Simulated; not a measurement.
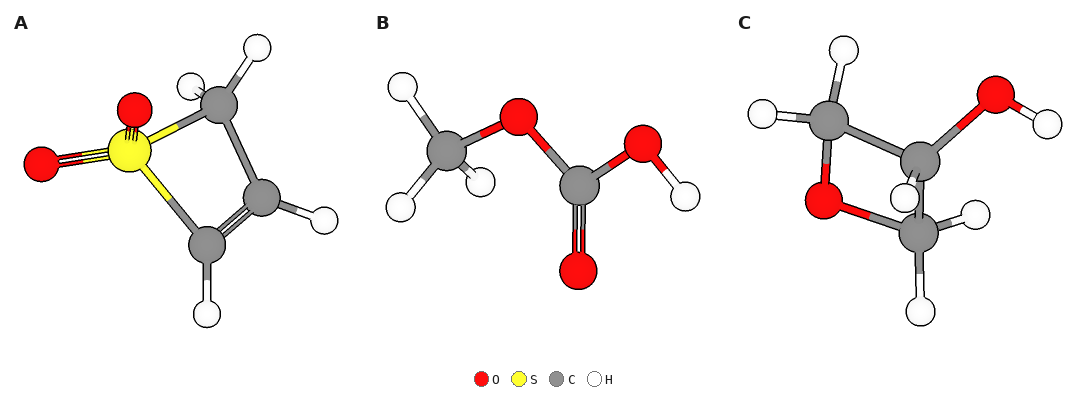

(Drawn from a calculation with the program.)

Q: Match each picture to its SMILES.
(1) O=S1(=O)C=CC1
(2) COC(=O)O
(3) OC1COC1

A: A is (1), B is (2), C is (3).

Time and hardware: 3 timed runs behind this took 4 to 8.6 s of wall time each, on 4 threads of various AMD EPYC, Arm Neoverse and Intel Xeon processors. Shared hosts; development build.
